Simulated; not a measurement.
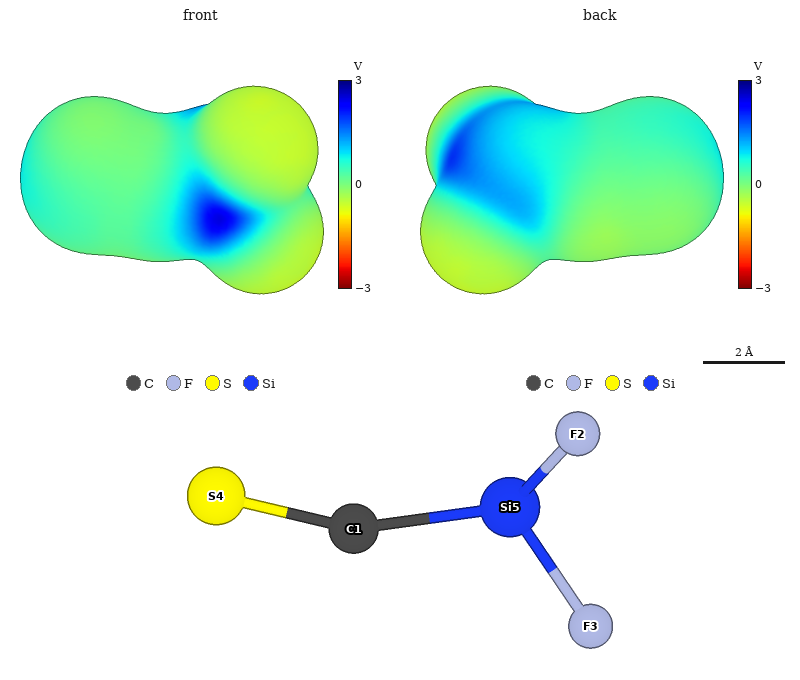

The picture shows: CF$_{2}$SSi (SMILES F[Si](F)=C=S) (triplet). The electrostatic potential painted on the density surface at 0.002 e/bohr³, seen from the front and from behind; the colour scale runs from red (negative) to blue (positive). The bare structure is drawn below in the same view.

Geometry: B3LYP-D3(BJ)/def2-SVP.

Computed with an electronic-structure code, isolated molecule in a Gaussian basis; Kohn-Sham density functional theory, functional PBE0.

The calculation's input:

```
crystal:
  periodic: [false, false, false]
  atoms:
    - {symbol: C, position_ang: [0.010150, 0.879968, -1.654196]}
    - {symbol: F, position_ang: [-1.614003, -0.866760, 0.094853]}
    - {symbol: F, position_ang: [-2.028590, -0.976112, -2.416435]}
    - {symbol: S, position_ang: [1.135528, 1.969804, -1.511094]}
    - {symbol: Si, position_ang: [-0.900092, -0.587536, -1.330353]}
basis:
  gaussian:
    orbitals: def2-TZVPD
magnetization:
  spin_polarized: true
  initial_magnetization: 2
hamiltonian:
  xc: pbe0
output: {forces: true, orbitals: {seedname: orbitals}}
```

Run with:

```sh
dft run input.yaml --threads 1 --pin off --max-ram 2610MiB --events-out events.jsonl --progress --plain --runs-dir runs
```

Question: Describe the electrostatic potential map.

Answer: The most negative region (about −0.6 V) lies over F2 and F3, the most positive (about +2.2 V) over Si5.

Question: What dipole moment does the calculation give?

Answer: Its dipole moment is 0.97 D.

The run behind this (5 atoms in its input) took 25 s of wall time on one thread of Arm Neoverse V1. The host was shared, so the time is rough. The program was a development build.
